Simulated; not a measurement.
# Single-point calculation of Fe

The run: single-point calculation of Fe (slab, 2 atoms in the cell). Method and program: DFT, r2SCAN, all-electron LAPW.

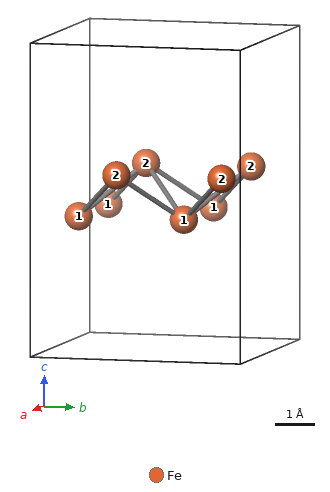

*The structure as given in the input (ball-and-stick view of the 2 × 2 repeat of the cell, with the vacuum cut short, seen slightly off an axis; atoms are numbered from 1 in the order of the input). An atom can appear more than once, as a periodic image.*

### The input
```yaml
crystal:
  lattice:
    - [2.8654499046, 0.0, 0.0]
    - [0.0, 2.8654499046, 0.0]
    - [0.0, 0.0, 17.4327]
  atoms:
    - { symbol: Fe, position: [0.25, 0.25, 0.463007642], spin: 2.5 }
    - { symbol: Fe, position: [0.75, 0.75, 0.536992358], spin: 2.5 }
magnetization:
  spin_polarized: true
kpoints:
  mp_grid: { grid: [11, 11, 1] }
scf:
  occupations: { method: fermi_dirac, width: 0.08 }
  max_iter: 75
hamiltonian:
  xc: r2scan
  pseudopotentials: { kind: all_electron, lapw: { basis_error: 0.001 } }
output:
  forces: true
  stress: true
  eigenvalues: true
efield:
  axis: 3
  amplitude: 0.2
  dipole_correction: true
accuracy: 2.5
```

Launch command:
```bash
dft run input.yaml --threads 2 --pin off --max-ram 6144MiB --backend cpu --events-out ev --progress --plain --runs-dir out
```

### Output
```
Error: YAML parse error: error: line 27 column 1: unknown variant `2.5`, expected one of low, medium, high
  --> <input>:27:1
   |
25 |   amplitude: 0.2
26 |   dipole_correction: true
27 | accuracy: 2.5
   | ^ unknown variant `2.5`, expected one of low, medium, high
```

### Outcome

| quantity | value |
| --- | --- |
| outcome | refused by the program |
| hardware | 2 threads of AMD EPYC (Zen 5), 32 GiB of memory available, shared host |

### Diagnosis

This input holds a deliberate fault: a value of the wrong type (`accuracy`). The program refused the input: “YAML parse error: error: line 27 column 1: unknown variant `2.5`, expected one of low, medium, high --> <input>:27:1 | 25 | amplitude: 0.2 26 | dipole_correction: true 27 | accuracy: 2.5 | ^ unknown variant `2.5`, expected one of low, medium, high”

Cost: the run behind this (2 atoms in its input) lasted 0.02 s of wall time on 2 threads of AMD EPYC 9R45 (Zen 5). The machine was shared, and the program was a development build.
